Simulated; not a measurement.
# HfO2 (model cell, started as fluorite): following an unstable mode, part 3 of 3

Which phase does HfO2 (model cell, started as fluorite) fall into along its unstable mode, and how much energy does it gain?

DFT PBEsol, scalar-relativistic, plane waves, PAW; PAW set soft_1.

So far. Step 5 (Energy along the mode, all amplitudes (two of the runs …): The lowest of the steps tried is at 0.22 Å, 19.2 meV/atom below the parent; the bottom of the well need not coincide with a step. Step 7 (The new phase in its own primitive cell): The largest force component left is 0.58 meV/Å and the pressure is -0.002 GPa, within the tolerances set. The cell now holds 10.96 Å³/atom. The relaxed cell has a = 3.567, c = 5.167 Å (conventional setting).

## 8. Modes of the new phase, k-mesh 6×6×6

A relaxed structure may still be a saddle point, so its zone-centre modes are computed. The response to a homogeneous field gives the Born charges and the dielectric tensor.

Contents of input.yaml:

```yaml
crystal:
  lattice:
    - [3.5674995251, 0.0, 0.0]
    - [0.0, 3.5674995251, 0.0]
    - [0.0, 0.0, 5.1666616297]
  atoms:
    - { symbol: Hf, position: [0.0, 0.0, 0.0] }
    - { symbol: Hf, position: [0.5, 0.5, 0.5] }
    - { symbol: O, position: [0.0, 0.5, 0.799870232] }
    - { symbol: O, position: [0.5, 0.0, 0.200129768] }
    - { symbol: O, position: [0.0, 0.5, 0.299870232] }
    - { symbol: O, position: [0.5, 0.0, 0.700129768] }
kpoints:
  mp_grid: { grid: [6, 6, 6] }
hamiltonian:
  xc: pbesol
  pseudopotentials: { kind: paw, paw: { folder: soft_1 }, xc_functional: pbe }
scf:
  occupations: { method: fixed }
output:
  eigenvalues: true
phonons:
  method: dfpt
  dielectric: true
  rigid_motions: translations
```

Launch:

```sh
> dft run input.yaml --threads 8 --pin off --max-ram 16384MiB --backend cpu --events-out ev --progress --plain --runs-dir out
```

Numbers of over 12 decimals in the logs are rounded to 6 here.

The program printed:

```text
[...]
Crystal: 6 atoms, lattice volume = 65.756 Å³
Basis set: ecut = 420 eV, 1277 PW (Γ), exchange–correlation on 48×48×72 points (8 copies of the dense FFT grid, shifted against one another)
Bands: 46, of which v1, the nominal top of the filled ones, is band 38 counted from 1 (37 counted from 0)
Symmetry: 16 space group operations
k-points: 112 of 216 (irreducible under 1 space group operation, time reversal used)
[...]
SCF iter   1: F=—  HF=-33453.181549 eV  |F-HF|=—  |Δ(HF+E_count)|=         —  Δρ=9.27e-2  dr2=4.27e0  ethr=3.10e-3  ⟨swp⟩=4.4  Hψ=14397  notcnv=0  defer=448
[...]
SCF iter  11: F=-33451.857514 eV  HF=-33451.857514 eV  |F-HF|=7.28e-12  |Δ(HF+E_count)|=  9.24e-10  Δρ=2.04e-7  dr2=2.12e-11  ethr=1.00e-12  ⟨swp⟩=5.7  Hψ=54066  notcnv=0
SCF 1 converged in 11 iterations: F = -33451.857514 eV  dr2 = 2.12e-11
  Residual-converged pass: ⟨swp⟩=1.1  Hψ=5751  notcnv=0  max |occ|·‖R‖ = 9.2e-9 eV (tolerance 1.0e-8 eV)  dr2=2.12e-11  dr2_onsite=7.19e-12  max |Δocc| = 0.0e0
[...]
DFPT response loops at Γ: preconditioner auto → none (the input reference at scf.mixing.eps_inf says where Resta's filter doesn't serve); β = 0.50; Broyden in place of MSR1
── the response to a field inside a basis, on 6×6×6 k-points: an SCF that follows is theirs, and a resumed run solves both again ──
Bands: 39, of which v1, the nominal top of the filled ones, is band 38 counted from 1 (37 counted from 0)
k-points: 18 of 216
[...]
Eigensolver: Dense (18 Hₖ)
SCF iter   1: F=—  HF=-33451.786328 eV  |F-HF|=—  |Δ(HF+E_count)|=         —  Δρ=3.85e-4  dr2=1.83e-5  ethr=1.00e-1
[...]
SCF iter   5: F=-33451.786332 eV  HF=-33451.786332 eV  |F-HF|=6.08e-9  |Δ(HF+E_count)|=   3.28e-7  Δρ=1.27e-5  dr2=5.50e-8  ethr=5.42e-10
SCF 1 converged in 5 iterations: F = -33451.786332 eV  dr2 = 5.50e-8
[...]
SCF converged after 11 iterations
Free energy (F): -33451.857514 eV
[...]
Internal energy: -33451.857514 eV  (E = F + TS)
E sigma→0 (E₀):  -33451.857514 eV
Fermi energy:    13.779124 eV
[...]
--- Band table (eV; the first three rows and the last of 112) ---
  k-point 0: bands = [... 34 lower, 13.1792, 13.6550, 13.6953, 13.6953, 18.3467, 18.4001, 19.5607, 19.8860, ... 4 higher]
  k-point 1: bands = [... 34 lower, 12.7022, 13.2333, 13.7136, 13.7136, 18.4830, 18.4988, 19.5626, 19.7640, ... 4 higher]
  k-point 2: bands = [... 34 lower, 13.0159, 13.0159, 13.7491, 13.7491, 18.7187, 18.8921, 19.4518, 19.5531, ... 4 higher]
  k-point 111: bands = [... 34 lower, 12.3754, 12.3754, 13.7791, 13.7791, 19.6616, 19.6616, 19.9068, 19.9068, ... 4 higher]
--- Phonons (Γ-DFPT): 5 representative perturbations + reference, on 112 of 216 k-points (Σ response iterations 21) ---
  k mesh reduced under 1 symmetry operation, with k and −k counted as one. Each operation leaves every solved perturbation unchanged. A smaller set is not considered because the run solves the response to a homogeneous field
  ASR residual: 7.783e-5 → 0.000e0 eV/Å²; symmetrization residual: 1.662e-5 eV/Å²
  ASR residual per site (eV/Å²): 7.78e-5 7.78e-5 5.57e-5 5.57e-5 5.57e-5 5.57e-5
  Γ frequencies (cm⁻¹): 0.00 0.00 0.00 77.76 77.76 99.10 99.10 222.85 297.09 314.34 440.39 440.39 456.43 456.43 589.76 650.08 662.27 662.27
  ε∞ (high-frequency dielectric tensor):
        5.349617     0.000000     0.000000
        0.000000     5.349617     0.000000
        0.000000     0.000000     4.847926
  ε⁰ (static dielectric tensor: ions relaxed, cell fixed):
      114.829877    -0.000000    -0.000000
       -0.000000   114.829877    -0.000000
       -0.000000    -0.000000    17.986458
  ε⁰ − ε∞ (ionic part):
      109.480259    -0.000000    -0.000000
       -0.000000   109.480259    -0.000000
       -0.000000    -0.000000    13.138533
  softest optical mode at Γ: 77.76 cm⁻¹; the repairs (sum rule, projections) moved no ω² at Γ by more than (2.46 cm⁻¹)²
  Born effective charges Z* (e; rows j = field, columns β = displacement):
    site 0:
         5.54954    0.00000   -0.00000
        -0.00000    5.54954   -0.00000
         0.00000    0.00000    4.85144
    site 1:
         5.54954    0.00000    0.00000
        -0.00000    5.54954    0.00000
         0.00000    0.00000    4.85144
    site 2:
        -2.11078   -0.00000   -0.00000
         0.00000   -3.43876   -0.00000
        -0.00000    0.00000   -2.42572
    site 3:
        -3.43876   -0.00000   -0.00000
         0.00000   -2.11078   -0.00000
        -0.00000   -0.00000   -2.42572
    site 4:
        -3.43876   -0.00000    0.00000
         0.00000   -2.11078    0.00000
         0.00000    0.00000   -2.42572
    site 5:
        -2.11078   -0.00000   -0.00000
         0.00000   -3.43876    0.00000
         0.00000   -0.00000   -2.42572
  Z* charge neutrality: 3.075e-3 e pre-enforcement
  solved inside a basis spanned on kpoints, on 6×6×6 k-points, its susceptibility summed on 10×10×8: ε∞ is read to err by 1.4e-2, Z* by 2.8e-2 e (field_mesh: kpoints solves on kpoints); Z* is corrected for what the basis lacks
  optical modes at Γ without the LO–TO term, one row a degenerate level:
      ω (cm⁻¹)  modes    IR ((D/Å)²/amu)
         77.76      2            38.7568
         99.10      2             0.0000
        222.85      1             0.0000
        297.09      1             0.0000
        314.34      1            40.0245
        440.39      2             0.0000
        456.43      2            71.0731
        589.76      1             0.0000
        650.08      1             0.0000
        662.27      2             0.0000
  optical modes at Γ + LO–TO along q̂ = [1.0000, 0.0000, 0.0000]:
      ω (cm⁻¹)  modes    IR ((D/Å)²/amu)
         77.76      1            19.3784
         99.10      2             0.0000
        222.85      1             0.0000
[...]
optical modes at Γ + LO–TO along q̂ = [0.0000, 1.0000, 0.0000]:
      ω (cm⁻¹)  modes    IR ((D/Å)²/amu)
[...]
662.27      2             0.0000
        701.72      1            52.0889
  optical modes at Γ + LO–TO along q̂ = [0.0000, 0.0000, 1.0000]:
      ω (cm⁻¹)  modes    IR ((D/Å)²/amu)
         77.76      2            38.7568
         99.10      2             0.0000
        222.85      1             0.0000
        297.09      1             0.0000
        440.39      2             0.0000
        456.43      2            71.0731
        589.76      1             0.0000
        605.47      1            40.0245
        650.08      1             0.0000
        662.27      2             0.0000
```

Run time: 53 s. Hardware: 8 threads of Arm Neoverse V2, shared host; peak memory 1.7 GiB.

Numbers from this step:

```yaml
sum_rule_residual_before_enforcement: 7.78e-5 eV/Å²
miss_of_the_charge_sum_rule: 0.003075 e
estimated_error_of_the_dielectric_tensor: 0.01442
estimated_error_of_the_born_charges: 0.02751 e
point_group: 4/mmm
highest_optical_mode_at_the_zone_centre_no_lo_to_term: 662.3 cm⁻¹
lowest_optical_zone_centre_mode: 77.76 cm⁻¹
mean_high_frequency_dielectric_constant: 5.182
largest_born_charge_third_of_the_trace: 5.317 e
mean_static_dielectric_constant: 82.55
top_of_the_zone_centre_spectrum_with_the_field: 701.7 cm⁻¹
```

Without the LO-TO term. Patterns of degenerate modes are one choice out of their space. The modes at Γ (shares of kinetic energy by element, %):

| mode | frequency (cm⁻¹) | symmetry | Hf % | O % |
| --- | --- | --- | --- | --- |
| 1 | 0.0 | acoustic | 85 | 15 |
| 2 | 0.0 | acoustic | 85 | 15 |
| 3 | 0.0 | acoustic | 85 | 15 |
| 4 | 77.8 | Eu | 9 | 91 |
| 5 | 77.8 | Eu | 9 | 91 |
| 6 | 99.1 | Eg | 98 | 2 |
| 7 | 99.1 | Eg | 98 | 2 |
| 8 | 222.8 | B1g | 96 | 4 |
| 9 | 297.1 | A1g | 0 | 100 |
| 10 | 314.3 | A2u | 15 | 85 |
| 11 | 440.4 | Eg | 1 | 99 |
| 12 | 440.4 | Eg | 1 | 99 |
| 13 | 456.4 | Eu | 7 | 93 |
| 14 | 456.4 | Eu | 7 | 93 |
| 15 | 589.8 | B1g | 4 | 96 |
| 16 | 650.1 | B2u | 0 | 100 |
| 17 | 662.3 | Eg | 1 | 99 |
| 18 | 662.3 | Eg | 1 | 99 |

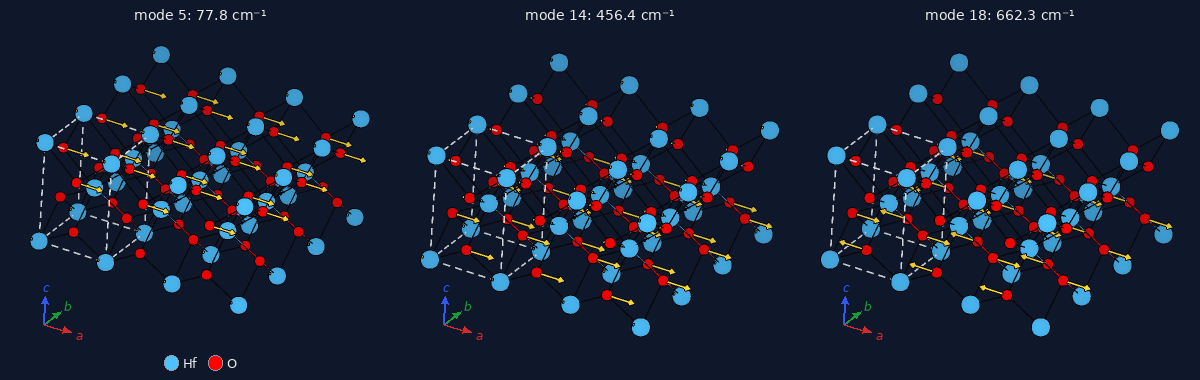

Displacement patterns of modes 5, 14 and 18 at Γ; arrows are exaggerated. 3×3×1 cells are drawn. Some periodic images of atoms are drawn too.

Optical modes at the zone centre, without and with the macroscopic field of the longitudinal modes; each column is sorted by frequency, so a row need not hold one and the same mode. Modes with and without the field, by row:

| rank among optical modes | no field (cm⁻¹) | q along (1, 0, 0) (cm⁻¹) | q along (0, 0, 1) (cm⁻¹) |
| --- | --- | --- | --- |
| 1 | 77.8 | 77.8 | 77.8 |
| 2 | 77.8 | 99.1 | 77.8 |
| 3 | 99.1 | 99.1 | 99.1 |
| 4 | 99.1 | 222.8 | 99.1 |
| 5 | 222.8 | 234.3 | 222.8 |
| 6 | 297.1 | 297.1 | 297.1 |
| 7 | 314.3 | 314.3 | 440.4 |
| 8 | 440.4 | 440.4 | 440.4 |
| 9 | 440.4 | 440.4 | 456.4 |
| 10 | 456.4 | 456.4 | 456.4 |
| 11 | 456.4 | 589.8 | 589.8 |
| 12 | 589.8 | 650.1 | 605.5 |
| 13 | 650.1 | 662.3 | 650.1 |
| 14 | 662.3 | 662.3 | 662.3 |
| 15 | 662.3 | 701.7 | 662.3 |

Born charge (rows field, columns displacement) (e), principal values of the symmetric part by kind of site:

| atom | atoms with these values | low | middle | high | mean |
| --- | --- | --- | --- | --- | --- |
| Hf1 | 2 | 4.85 | 5.55 | 5.55 | 5.32 |
| O3 | 4 | -3.44 | -2.43 | -2.11 | -2.66 |

In full for Hf1:

```
5.55 0.00 0.00
0.00 5.55 0.00
0.00 0.00 4.85
```

High-frequency dielectric tensor:

```
5.35 0.00 0.00
0.00 5.35 0.00
0.00 0.00 4.85
```

Static dielectric tensor (ions relaxed, fixed cell):

```
114.8   0.0   0.0
  0.0 114.8   0.0
  0.0   0.0  18.0
```

Transverse modes. Lines of the infrared spectrum (strongest = 100):

| position (cm⁻¹) | label | relative intensity |
| --- | --- | --- |
| 78 | Eu | 55 |
| 99 | Eg | 0.0 |
| 223 | B1g | 0.0 |
| 297 | A1g | 0.0 |
| 314 | A2u | 56 |
| 440 | Eg | 0.0 |
| 456 | Eu | 100 |
| 590 | B1g | 0.0 |
| 650 | B2u | 0.0 |
| 662 | Eg | 0.0 |

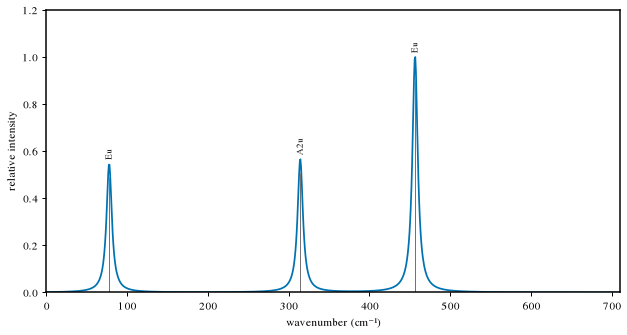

The infrared spectrum, broadened with Lorentzians of width 8 cm⁻¹; bars mark the lines.

Before it was imposed, the acoustic sum rule was missed by 7.8e-5 eV/Å² and the charge sum rule by 0.0031 e. Small misses are needed for a sound result but don't prove that mesh and cutoff are converged. The lowest optical mode is real, 77.8 cm⁻¹.

## 9. Results

```json
{"unstable mode of the parent": "q = (0, -0.5, -0.5), 221i cm⁻¹", "depth at the lowest point sampled": "19.2 meV/atom", "largest atomic shift at that point": "0.22 Å", "space group reached (within 0.01 Å)": "P4_2/nmc", "energy gained over the parent (first relaxation, on the mesh of the frozen mode)": "26.0 meV/atom", "volume per atom, phase reached": "11.0 Å³", "gap on the k-mesh, phase reached": "4.57 eV", "lowest optical zone-centre mode, phase reached": "77.8 cm⁻¹", "highest optical mode at the zone centre (no LO-TO term), phase reached": "662 cm⁻¹"}
```

What this shows: Along this mode the structure falls into P4_2/nmc, 26.0 meV/atom below the parent. At the parent's cell the well is 19.20 meV/atom deep on the steps tried, with its lowest point at a shift of 0.22 Å. Relaxing atoms and cell changes the gain by +6.81 meV/atom against the lowest step (energies at zero smearing). The new phase has no imaginary mode at the zone centre of its cell; other wavevectors were not checked. Each path keeps the symmetry of its pattern, so a lower phase may lie along a pattern not tried. The program warns that the interpolation holds no quadrupole term, so branches close to Γ can be off in this crystal. Spin-orbit coupling is left out, which can matter for the heavy elements here. The PAW files were made for PBE and serve the other functionals too. The starting cell was built on a prototype and not taken from a measurement, so the phase need not exist.

[Logs are printed without paths, hosts, clocks, repeated set-up lines and the standing remarks that a program may print on its own settings, such as how far it seeks lower states.]

[Hosts, paths, dates, database ids (printed as entryN), source tags and the programs' standing remarks are cut or masked in the printed files.]
